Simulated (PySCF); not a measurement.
# C2H7FN2Si2: what the fields show

The calculation's input:

```
{"job": {"kind": "uv", "xc": "CAM-B3LYP", "basis": "def2-SVPD", "nstates": 8, "ntriplets": 3}, "charge": 0, "multiplicity": 1}
N     -2.804631     1.964281    -0.286631
C     -2.490364     0.965137     0.176059
C     -2.057955    -0.275365     0.727203
Si    -0.364222    -0.813047    -0.010342
F     -0.146805    -2.253103     0.722361
Si     1.332967     0.633713     0.565309
N      2.750565    -0.044305    -0.137383
H     -2.814499    -1.035010     0.522006
H     -1.977148    -0.168538     1.811149
H     -0.610390    -1.240951    -1.386085
H      1.207600     1.954064    -0.050983
H      1.405348     0.837330     2.029798
H      3.601936     0.493312    -0.148083
H      2.966919    -1.017991     0.003507
```

Launched as:

```sh
OMP_NUM_THREADS=1 python probes_run.py task.json out
```

Geometry: GFN2-xTB.

Computed with CAM-B3LYP/def2-SVPD, SCF density, gas phase (PySCF).

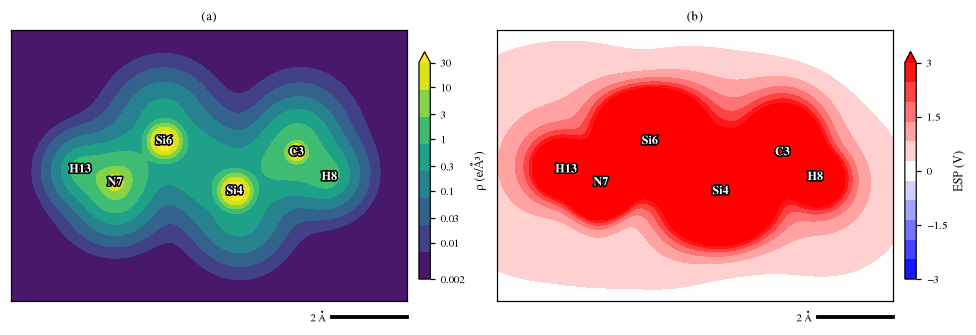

Figure 1. (a) electron density; (b) molecular electrostatic potential on the plane of atoms C3, Si4 and Si6.

Describe what can be read from this map.

Answer.
- Atoms in the plane: C, Si, N and H.
- Si–N (1.72 Å): ρ at the midpoint is about 1.1 e/Å³.
- C–Si (1.92 Å): ρ is about 0.9 e/Å³ halfway.
- Si–Si (2.30 Å): ρ is about 0.72 e/Å³ halfway.
- N–H (1.01 Å): the density is about 2.8 e/Å³ at the midpoint.
- The potential has no marked negative region in this plane.

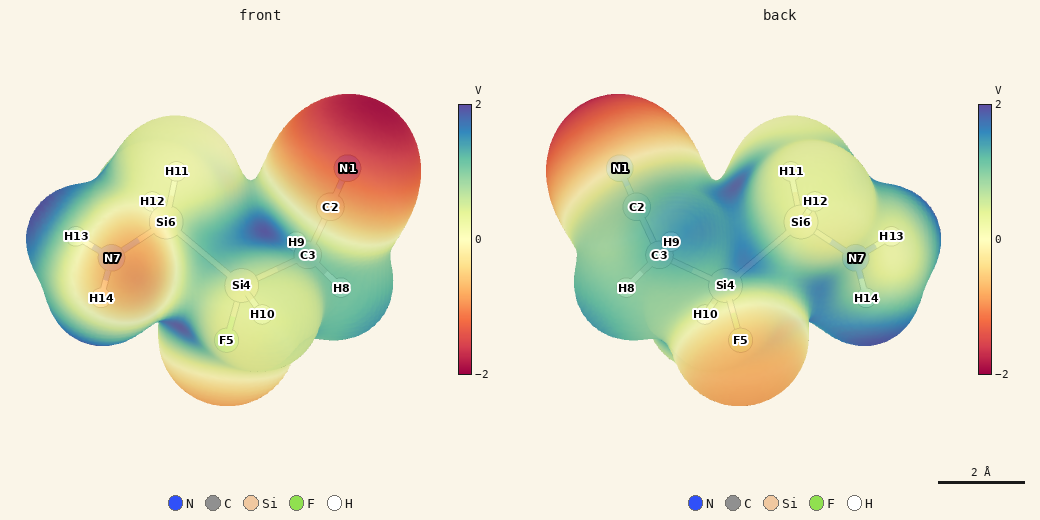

Figure 2. The electrostatic potential painted on the density surface at 0.002 e/bohr³, seen from the front and from behind; the colour scale runs from red (negative) to blue (positive).

Describe the electrostatic potential map.

Answer. The most negative region (about −1.9 V) lies over N1, the most positive (about +1.9 V) over Si4, Si6, H13 and H14. N1 is a likely acceptor of a hydrogen bond.

Timing: the TDDFT CAM-B3LYP/def2-SVPD run behind this (14 atoms in its input) took 84 s on one thread of Arm Neoverse N1, with a peak memory of 0.94 GiB. The host was shared, so the time is rough.
